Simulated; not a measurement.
## Molecular dynamics, with input and output: TiHOF$_{3}$ (part 1 of 3)

System: TiHOF$_{3}$.
Method: RKS PBE/def2-SVP.

It belongs to a series of runs on one base structure; here: dynamics from the last frame of an earlier run. Figures and captions count atoms from 1; the log counts them from 0 in places.

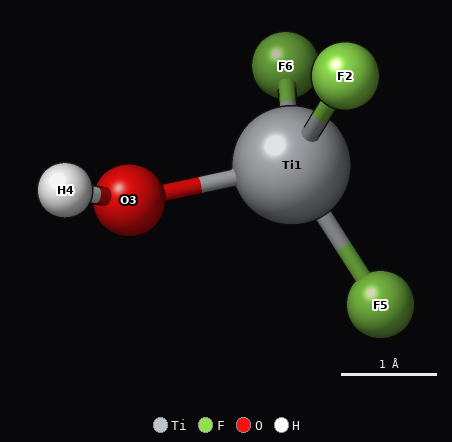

Figure 1. The structure as given in the input (ball-and-stick view, seen at a tilt; atoms are numbered from 1 in the order of the input). Sticks mark near contacts. Bond lengths as drawn: F–Ti 1.74 to 1.78 Å, H–O 0.99 Å and O–Ti 1.79 Å.

Summary

| quantity | value |
| --- | --- |
| outcome | finished |
| mean temperature over the second half | 217 K |
| trajectory | 100 steps, 50 fs |
| ensemble | nve |
| temperature in the input | 400.0 K |
| time step | 0.5 fs |
| potential energy (last step) | −33310.3233 eV |
| mean-field energy (last step) | −33310.3233 eV |
| largest force (length of the vector) (last step) | 2.512 eV/Å |
| hardware | 1 thread of Arm Neoverse V1, 24 GiB of memory available, shared host |
| wall time | 6 min |
| peak memory | 0.13 GiB |

Notes

So short a trajectory is not equilibrated.

Input
```yaml
crystal:
  periodic: [false, false, false]
  atoms:
    - { symbol: Ti, position_ang: [-0.065492, -0.006542, -0.030511] }
    - { symbol: F, position_ang: [0.104659, -0.074152, 1.739156] }
    - { symbol: O, position_ang: [1.591927, -0.225539, -0.658122] }
    - { symbol: H, position_ang: [2.525258, -0.316459, -0.345252] }
    - { symbol: F, position_ang: [-0.792079, 1.491906, -0.611932] }
    - { symbol: F, position_ang: [-0.922914, -1.422817, -0.557752] }
basis:
  gaussian: { orbitals: def2-SVP }
hamiltonian:
  xc: pbe
md:
  timestep: 0.5
  n_steps: 100
  ensemble: nve
  temperature: 400.0
  initial_velocities: maxwell_boltzmann
  seed: 824292
```

Launched with:
```bash
dft run input.yaml --threads 1 --pin off --max-ram 2048MiB --backend cpu --events-out ev --progress --plain --runs-dir out
```

Output
```
Engine: dft, aarch64-unknown-linux-gnu
Functional definition: PBE
  parameter kappa = 0.804
  parameter beta = 0.06672455060314922
  exchange = pbe_x(kappa = kappa, mu = beta*pi^2/3)
  correlation = pbe_c(beta = beta)
1025 factors; their error is unknown
mean field evaluation 1: about -33298.7904 eV, gradient 8.3e1 eV
mean field evaluation 2: about -32902.0588 eV, gradient 4.4e2 eV
mean field evaluation 4: about -33307.5178 eV, gradient 3.8e1 eV
mean field evaluation 8: about -33310.4365 eV, gradient 5.9e-1 eV
mean field evaluation 16: about -33310.4003 eV, gradient 2.4e-3 eV
mean field -33310.40031708 eV, -1224.1346330525 hartree, gradient 5.4e-5 eV, S^2 0.000000; 0 other end points of the search recorded, 0 dependent functions left out
the calculation of the forces begins
reference -33310.40041687 eV, -1224.1346367195 hartree; 29, 29 occupied and 63, 63 virtual orbitals, 1025 factors
md step     0: t =     0.00 fs  T =   400.0 K  F+E_penalty+E_count = -33310.40031708 eV  E_kin = 0.206816 eV  conserved = -33310.19350108 eV  (29 SCF iters)
these checks for a lower state are left out or cut short: starts, cluster_reference, orbital_swaps, neighbouring_geometries, increment
1025 factors; their error is unknown
mean field -33310.40625926 eV, -1224.1348514234 hartree, gradient 2.7e-5 eV, S^2 0.000000; 0 other end points of the search recorded, 0 dependent functions left out
the calculation of the forces begins
reference -33310.40635906 eV, -1224.1348550910 hartree; 29, 29 occupied and 63, 63 virtual orbitals, 1025 factors
md step     1: t =     0.50 fs  T =   411.5 K  F+E_penalty+E_count = -33310.40625926 eV  E_kin = 0.212750 eV  conserved = -33310.19350886 eV  (30 SCF iters)
[... from here on the SCF iterations and repeated set-up lines of each step are left out, up to the last step ...]
md step     2: t =     1.00 fs  T =   423.5 K  F+E_penalty+E_count = -33310.41254166 eV  E_kin = 0.218986 eV  conserved = -33310.19355520 eV  (32 SCF iters)
md step     3: t =     1.50 fs  T =   434.8 K  F+E_penalty+E_count = -33310.41844833 eV  E_kin = 0.224824 eV  conserved = -33310.19362446 eV  (32 SCF iters)
md step     4: t =     2.00 fs  T =   443.3 K  F+E_penalty+E_count = -33310.42290654 eV  E_kin = 0.229216 eV  conserved = -33310.19369063 eV  (31 SCF iters)
md step     5: t =     2.50 fs  T =   447.1 K  F+E_penalty+E_count = -33310.42490704 eV  E_kin = 0.231183 eV  conserved = -33310.19372438 eV  (32 SCF iters)
md step     6: t =     3.00 fs  T =   445.3 K  F+E_penalty+E_count = -33310.42395650 eV  E_kin = 0.230249 eV  conserved = -33310.19370727 eV  (31 SCF iters)
md step     7: t =     3.50 fs  T =   438.5 K  F+E_penalty+E_count = -33310.42034975 eV  E_kin = 0.226705 eV  conserved = -33310.19364481 eV  (32 SCF iters)
md step     8: t =     4.00 fs  T =   428.4 K  F+E_penalty+E_count = -33310.41507443 eV  E_kin = 0.221506 eV  conserved = -33310.19356801 eV  (32 SCF iters)
md step     9: t =     4.50 fs  T =   417.4 K  F+E_penalty+E_count = -33310.40932836 eV  E_kin = 0.215810 eV  conserved = -33310.19351872 eV  (32 SCF iters)
md step    10: t =     5.00 fs  T =   406.9 K  F+E_penalty+E_count = -33310.40388252 eV  E_kin = 0.210359 eV  conserved = -33310.19352348 eV  (32 SCF iters)
md step    11: t =     5.50 fs  T =   396.7 K  F+E_penalty+E_count = -33310.39868041 eV  E_kin = 0.205105 eV  conserved = -33310.19357513 eV  (32 SCF iters)
md step    12: t =     6.00 fs  T =   385.5 K  F+E_penalty+E_count = -33310.39294408 eV  E_kin = 0.199305 eV  conserved = -33310.19363886 eV  (32 SCF iters)
md step    13: t =     6.50 fs  T =   371.4 K  F+E_penalty+E_count = -33310.38570819 eV  E_kin = 0.192035 eV  conserved = -33310.19367352 eV  (31 SCF iters)
md step    14: t =     7.00 fs  T =   353.5 K  F+E_penalty+E_count = -33310.37643763 eV  E_kin = 0.182779 eV  conserved = -33310.19365821 eV  (32 SCF iters)
md step    15: t =     7.50 fs  T =   332.2 K  F+E_penalty+E_count = -33310.36536402 eV  E_kin = 0.171766 eV  conserved = -33310.19359806 eV  (32 SCF iters)
md step    16: t =     8.00 fs  T =   309.3 K  F+E_penalty+E_count = -33310.35341874 eV  E_kin = 0.159901 eV  conserved = -33310.19351728 eV  (32 SCF iters)
md step    17: t =     8.50 fs  T =   287.1 K  F+E_penalty+E_count = -33310.34186364 eV  E_kin = 0.148418 eV  conserved = -33310.19344540 eV  (32 SCF iters)
md step    18: t =     9.00 fs  T =   267.7 K  F+E_penalty+E_count = -33310.33182914 eV  E_kin = 0.138424 eV  conserved = -33310.19340543 eV  (29 SCF iters)
md step    19: t =     9.50 fs  T =   252.5 K  F+E_penalty+E_count = -33310.32394803 eV  E_kin = 0.130541 eV  conserved = -33310.19340710 eV  (32 SCF iters)
md step    20: t =    10.00 fs  T =   241.3 K  F+E_penalty+E_count = -33310.31819992 eV  E_kin = 0.124755 eV  conserved = -33310.19344453 eV  (32 SCF iters)
md step    21: t =    10.50 fs  T =   233.1 K  F+E_penalty+E_count = -33310.31400550 eV  E_kin = 0.120508 eV  conserved = -33310.19349789 eV  (32 SCF iters)
md step    22: t =    11.00 fs  T =   226.3 K  F+E_penalty+E_count = -33310.31054258 eV  E_kin = 0.117003 eV  conserved = -33310.19353915 eV  (32 SCF iters)
md step    23: t =    11.50 fs  T =   219.8 K  F+E_penalty+E_count = -33310.30718468 eV  E_kin = 0.113641 eV  conserved = -33310.19354354 eV  (32 SCF iters)
md step    24: t =    12.00 fs  T =   213.5 K  F+E_penalty+E_count = -33310.30388521 eV  E_kin = 0.110383 eV  conserved = -33310.19350210 eV  (32 SCF iters)
md step    25: t =    12.50 fs  T =   208.6 K  F+E_penalty+E_count = -33310.30130247 eV  E_kin = 0.107871 eV  conserved = -33310.19343151 eV  (32 SCF iters)
md step    26: t =    13.00 fs  T =   207.3 K  F+E_penalty+E_count = -33310.30053206 eV  E_kin = 0.107163 eV  conserved = -33310.19336935 eV  (32 SCF iters)
md step    27: t =    13.50 fs  T =   211.2 K  F+E_penalty+E_count = -33310.30252841 eV  E_kin = 0.109175 eV  conserved = -33310.19335341 eV  (32 SCF iters)
md step    28: t =    14.00 fs  T =   220.7 K  F+E_penalty+E_count = -33310.30753112 eV  E_kin = 0.114135 eV  conserved = -33310.19339658 eV  (32 SCF iters)
md step    29: t =    14.50 fs  T =   234.8 K  F+E_penalty+E_count = -33310.31486616 eV  E_kin = 0.121387 eV  conserved = -33310.19347902 eV  (32 SCF iters)
md step    30: t =    15.00 fs  T =   250.8 K  F+E_penalty+E_count = -33310.32325431 eV  E_kin = 0.129694 eV  conserved = -33310.19355982 eV  (32 SCF iters)
md step    31: t =    15.50 fs  T =   266.6 K  F+E_penalty+E_count = -33310.33142810 eV  E_kin = 0.137824 eV  conserved = -33310.19360411 eV  (32 SCF iters)
md step    32: t =    16.00 fs  T =   280.6 K  F+E_penalty+E_count = -33310.33867104 eV  E_kin = 0.145071 eV  conserved = -33310.19360033 eV  (31 SCF iters)
md step    33: t =    16.50 fs  T =   292.9 K  F+E_penalty+E_count = -33310.34500827 eV  E_kin = 0.151447 eV  conserved = -33310.19356121 eV  (31 SCF iters)
md step    34: t =    17.00 fs  T =   304.6 K  F+E_penalty+E_count = -33310.35102099 eV  E_kin = 0.157508 eV  conserved = -33310.19351298 eV  (32 SCF iters)
md step    35: t =    17.50 fs  T =   317.1 K  F+E_penalty+E_count = -33310.35744235 eV  E_kin = 0.163960 eV  conserved = -33310.19348213 eV  (32 SCF iters)
md step    36: t =    18.00 fs  T =   331.2 K  F+E_penalty+E_count = -33310.36474022 eV  E_kin = 0.171254 eV  conserved = -33310.19348579 eV  (31 SCF iters)
md step    37: t =    18.50 fs  T =   346.8 K  F+E_penalty+E_count = -33310.37284399 eV  E_kin = 0.179317 eV  conserved = -33310.19352705 eV  (29 SCF iters)
md step    38: t =    19.00 fs  T =   362.6 K  F+E_penalty+E_count = -33310.38109664 eV  E_kin = 0.187503 eV  conserved = -33310.19359370 eV  (32 SCF iters)
md step    39: t =    19.50 fs  T =   376.7 K  F+E_penalty+E_count = -33310.38844686 eV  E_kin = 0.194785 eV  conserved = -33310.19366209 eV  (32 SCF iters)
md step    40: t =    20.00 fs  T =   387.1 K  F+E_penalty+E_count = -33310.39382629 eV  E_kin = 0.200122 eV  conserved = -33310.19370402 eV  (32 SCF iters)
md step    41: t =    20.50 fs  T =   392.4 K  F+E_penalty+E_count = -33310.39658909 eV  E_kin = 0.202890 eV  conserved = -33310.19369895 eV  (31 SCF iters)
md step    42: t =    21.00 fs  T =   393.0 K  F+E_penalty+E_count = -33310.39682291 eV  E_kin = 0.203176 eV  conserved = -33310.19364665 eV  (32 SCF iters)
md step    43: t =    21.50 fs  T =   390.2 K  F+E_penalty+E_count = -33310.39533946 eV  E_kin = 0.201768 eV  conserved = -33310.19357181 eV  (32 SCF iters)
md step    44: t =    22.00 fs  T =   386.4 K  F+E_penalty+E_count = -33310.39328125 eV  E_kin = 0.199765 eV  conserved = -33310.19351591 eV  (32 SCF iters)
md step    45: t =    22.50 fs  T =   382.9 K  F+E_penalty+E_count = -33310.39150226 eV  E_kin = 0.197993 eV  conserved = -33310.19350926 eV  (31 SCF iters)
md step    46: t =    23.00 fs  T =   380.1 K  F+E_penalty+E_count = -33310.39009446 eV  E_kin = 0.196540 eV  conserved = -33310.19355425 eV  (31 SCF iters)
md step    47: t =    23.50 fs  T =   376.6 K  F+E_penalty+E_count = -33310.38835620 eV  E_kin = 0.194734 eV  conserved = -33310.19362200 eV  (32 SCF iters)
md step    48: t =    24.00 fs  T =   370.5 K  F+E_penalty+E_count = -33310.38522919 eV  E_kin = 0.191557 eV  conserved = -33310.19367240 eV  (31 SCF iters)
md step    49: t =    24.50 fs  T =   360.2 K  F+E_penalty+E_count = -33310.37991121 eV  E_kin = 0.186233 eV  conserved = -33310.19367831 eV  (31 SCF iters)
md step    50: t =    25.00 fs  T =   345.5 K  F+E_penalty+E_count = -33310.37228076 eV  E_kin = 0.178643 eV  conserved = -33310.19363765 eV  (32 SCF iters)
md step    51: t =    25.50 fs  T =   327.6 K  F+E_penalty+E_count = -33310.36294237 eV  E_kin = 0.169373 eV  conserved = -33310.19356950 eV  (32 SCF iters)
md step    52: t =    26.00 fs  T =   308.4 K  F+E_penalty+E_count = -33310.35293994 eV  E_kin = 0.159438 eV  conserved = -33310.19350178 eV  (32 SCF iters)
md step    53: t =    26.50 fs  T =   289.8 K  F+E_penalty+E_count = -33310.34332270 eV  E_kin = 0.149864 eV  conserved = -33310.19345898 eV  (32 SCF iters)
md step    54: t =    27.00 fs  T =   273.3 K  F+E_penalty+E_count = -33310.33475682 eV  E_kin = 0.141302 eV  conserved = -33310.19345433 eV  (32 SCF iters)
md step    55: t =    27.50 fs  T =   258.8 K  F+E_penalty+E_count = -33310.32731388 eV  E_kin = 0.133827 eV  conserved = -33310.19348647 eV  (31 SCF iters)
md step    56: t =    28.00 fs  T =   245.5 K  F+E_penalty+E_count = -33310.32049347 eV  E_kin = 0.126954 eV  conserved = -33310.19353945 eV  (30 SCF iters)
md step    57: t =    28.50 fs  T =   231.9 K  F+E_penalty+E_count = -33310.31347496 eV  E_kin = 0.119887 eV  conserved = -33310.19358767 eV  (32 SCF iters)
md step    58: t =    29.00 fs  T =   216.5 K  F+E_penalty+E_count = -33310.30552296 eV  E_kin = 0.111919 eV  conserved = -33310.19360428 eV  (31 SCF iters)
md step    59: t =    29.50 fs  T =   198.9 K  F+E_penalty+E_count = -33310.29640262 eV  E_kin = 0.102829 eV  conserved = -33310.19357402 eV  (32 SCF iters)
md step    60: t =    30.00 fs  T =   180.1 K  F+E_penalty+E_count = -33310.28660553 eV  E_kin = 0.093101 eV  conserved = -33310.19350450 eV  (32 SCF iters)
md step    61: t =    30.50 fs  T =   162.1 K  F+E_penalty+E_count = -33310.27722004 eV  E_kin = 0.083793 eV  conserved = -33310.19342710 eV  (32 SCF iters)
md step    62: t =    31.00 fs  T =   147.1 K  F+E_penalty+E_count = -33310.26944378 eV  E_kin = 0.076062 eV  conserved = -33310.19338172 eV  (32 SCF iters)
md step    63: t =    31.50 fs  T =   136.5 K  F+E_penalty+E_count = -33310.26397613 eV  E_kin = 0.070584 eV  conserved = -33310.19339207 eV  (26 SCF iters)
md step    64: t =    32.00 fs  T =   130.0 K  F+E_penalty+E_count = -33310.26066046 eV  E_kin = 0.067211 eV  conserved = -33310.19344946 eV  (32 SCF iters)
md step    65: t =    32.50 fs  T =   125.9 K  F+E_penalty+E_count = -33310.25861461 eV  E_kin = 0.065096 eV  conserved = -33310.19351902 eV  (32 SCF iters)
md step    66: t =    33.00 fs  T =   122.2 K  F+E_penalty+E_count = -33310.25676047 eV  E_kin = 0.063198 eV  conserved = -33310.19356239 eV  (32 SCF iters)
md step    67: t =    33.50 fs  T =   117.7 K  F+E_penalty+E_count = -33310.25441289 eV  E_kin = 0.060853 eV  conserved = -33310.19355990 eV  (32 SCF iters)
md step    68: t =    34.00 fs  T =   112.3 K  F+E_penalty+E_count = -33310.25159617 eV  E_kin = 0.058080 eV  conserved = -33310.19351596 eV  (32 SCF iters)
md step    69: t =    34.50 fs  T =   107.4 K  F+E_penalty+E_count = -33310.24897835 eV  E_kin = 0.055524 eV  conserved = -33310.19345393 eV  (32 SCF iters)
md step    70: t =    35.00 fs  T =   104.7 K  F+E_penalty+E_count = -33310.24751896 eV  E_kin = 0.054117 eV  conserved = -33310.19340162 eV  (31 SCF iters)
md step    71: t =    35.50 fs  T =   105.7 K  F+E_penalty+E_count = -33310.24803376 eV  E_kin = 0.054653 eV  conserved = -33310.19338057 eV  (26 SCF iters)
md step    72: t =    36.00 fs  T =   111.1 K  F+E_penalty+E_count = -33310.25085189 eV  E_kin = 0.057452 eV  conserved = -33310.19339959 eV  (26 SCF iters)
md step    73: t =    36.50 fs  T =   120.3 K  F+E_penalty+E_count = -33310.25567426 eV  E_kin = 0.062222 eV  conserved = -33310.19345257 eV  (32 SCF iters)
md step    74: t =    37.00 fs  T =   131.8 K  F+E_penalty+E_count = -33310.26167135 eV  E_kin = 0.068151 eV  conserved = -33310.19352000 eV  (32 SCF iters)
md step    75: t =    37.50 fs  T =   143.5 K  F+E_penalty+E_count = -33310.26779464 eV  E_kin = 0.074220 eV  conserved = -33310.19357445 eV  (32 SCF iters)
md step    76: t =    38.00 fs  T =   154.0 K  F+E_penalty+E_count = -33310.27320777 eV  E_kin = 0.079617 eV  conserved = -33310.19359089 eV  (30 SCF iters)
md step    77: t =    38.50 fs  T =   162.7 K  F+E_penalty+E_count = -33310.27767064 eV  E_kin = 0.084111 eV  conserved = -33310.19355987 eV  (32 SCF iters)
md step    78: t =    39.00 fs  T =   170.5 K  F+E_penalty+E_count = -33310.28167466 eV  E_kin = 0.088178 eV  conserved = -33310.19349667 eV  (32 SCF iters)
md step    79: t =    39.50 fs  T =   179.4 K  F+E_penalty+E_count = -33310.28619691 eV  E_kin = 0.092759 eV  conserved = -33310.19343756 eV  (32 SCF iters)
md step    80: t =    40.00 fs  T =   190.9 K  F+E_penalty+E_count = -33310.29214197 eV  E_kin = 0.098722 eV  conserved = -33310.19342023 eV  (32 SCF iters)
md step    81: t =    40.50 fs  T =   205.6 K  F+E_penalty+E_count = -33310.29977152 eV  E_kin = 0.106312 eV  conserved = -33310.19345929 eV  (32 SCF iters)
md step    82: t =    41.00 fs  T =   222.3 K  F+E_penalty+E_count = -33310.30848477 eV  E_kin = 0.114949 eV  conserved = -33310.19353615 eV  (32 SCF iters)
md step    83: t =    41.50 fs  T =   238.8 K  F+E_penalty+E_count = -33310.31709938 eV  E_kin = 0.123488 eV  conserved = -33310.19361157 eV  (32 SCF iters)
md step    84: t =    42.00 fs  T =   253.0 K  F+E_penalty+E_count = -33310.32444620 eV  E_kin = 0.130795 eV  conserved = -33310.19365074 eV  (32 SCF iters)
md step    85: t =    42.50 fs  T =   263.5 K  F+E_penalty+E_count = -33310.32990674 eV  E_kin = 0.136265 eV  conserved = -33310.19364130 eV  (32 SCF iters)
md step    86: t =    43.00 fs  T =   270.8 K  F+E_penalty+E_count = -33310.33361476 eV  E_kin = 0.140020 eV  conserved = -33310.19359518 eV  (32 SCF iters)
md step    87: t =    43.50 fs  T =   276.1 K  F+E_penalty+E_count = -33310.33628186 eV  E_kin = 0.142743 eV  conserved = -33310.19353845 eV  (32 SCF iters)
md step    88: t =    44.00 fs  T =   281.0 K  F+E_penalty+E_count = -33310.33879575 eV  E_kin = 0.145297 eV  conserved = -33310.19349856 eV  (32 SCF iters)
md step    89: t =    44.50 fs  T =   286.8 K  F+E_penalty+E_count = -33310.34179235 eV  E_kin = 0.148300 eV  conserved = -33310.19349276 eV  (32 SCF iters)
md step    90: t =    45.00 fs  T =   293.7 K  F+E_penalty+E_count = -33310.34536891 eV  E_kin = 0.151843 eV  conserved = -33310.19352570 eV  (32 SCF iters)
md step    91: t =    45.50 fs  T =   300.6 K  F+E_penalty+E_count = -33310.34901602 eV  E_kin = 0.155430 eV  conserved = -33310.19358631 eV  (31 SCF iters)
md step    92: t =    46.00 fs  T =   305.9 K  F+E_penalty+E_count = -33310.35179565 eV  E_kin = 0.158144 eV  conserved = -33310.19365152 eV  (32 SCF iters)
md step    93: t =    46.50 fs  T =   307.6 K  F+E_penalty+E_count = -33310.35271182 eV  E_kin = 0.159020 eV  conserved = -33310.19369148 eV  (31 SCF iters)
md step    94: t =    47.00 fs  T =   304.6 K  F+E_penalty+E_count = -33310.35116221 eV  E_kin = 0.157477 eV  conserved = -33310.19368549 eV  (32 SCF iters)
md step    95: t =    47.50 fs  T =   297.1 K  F+E_penalty+E_count = -33310.34726572 eV  E_kin = 0.153634 eV  conserved = -33310.19363143 eV  (29 SCF iters)
md step    96: t =    48.00 fs  T =   286.9 K  F+E_penalty+E_count = -33310.34187932 eV  E_kin = 0.148326 eV  conserved = -33310.19355355 eV  (32 SCF iters)
md step    97: t =    48.50 fs  T =   276.0 K  F+E_penalty+E_count = -33310.33621593 eV  E_kin = 0.142723 eV  conserved = -33310.19349259 eV  (32 SCF iters)
md step    98: t =    49.00 fs  T =   266.4 K  F+E_penalty+E_count = -33310.33122246 eV  E_kin = 0.137741 eV  conserved = -33310.19348117 eV  (32 SCF iters)
md step    99: t =    49.50 fs  T =   258.3 K  F+E_penalty+E_count = -33310.32708267 eV  E_kin = 0.133560 eV  conserved = -33310.19352314 eV  (32 SCF iters)
these checks for a lower state are left out or cut short: starts, cluster_reference, orbital_swaps, neighbouring_geometries, increment
1025 factors; their error is unknown
mean field -33310.32316839 eV, -1224.1317978903 hartree, gradient 8.1e-6 eV, S^2 0.000000; 0 other end points of the search recorded, 0 dependent functions left out
the calculation of the forces begins
reference -33310.32326833 eV, -1224.1318015630 hartree; 29, 29 occupied and 63, 63 virtual orbitals, 1025 factors
1025 factors; their error is unknown
mean field evaluation 832: about -33310.3232 eV, gradient 3.6e-5 eV
mean field -33310.32316839 eV, -1224.1317978903 hartree, gradient 8.1e-6 eV, S^2 0.000000; 1 other end points of the search recorded, 0 dependent functions left out
the calculation of the forces begins
reference -33310.32326833 eV, -1224.1318015630 hartree; 29, 29 occupied and 63, 63 virtual orbitals, 1025 factors
md step   100: t =    50.00 fs  T =   250.6 K  F+E_penalty+E_count = -33310.32316839 eV  E_kin = 0.129579 eV  conserved = -33310.19358919 eV  (29 SCF iters)
```
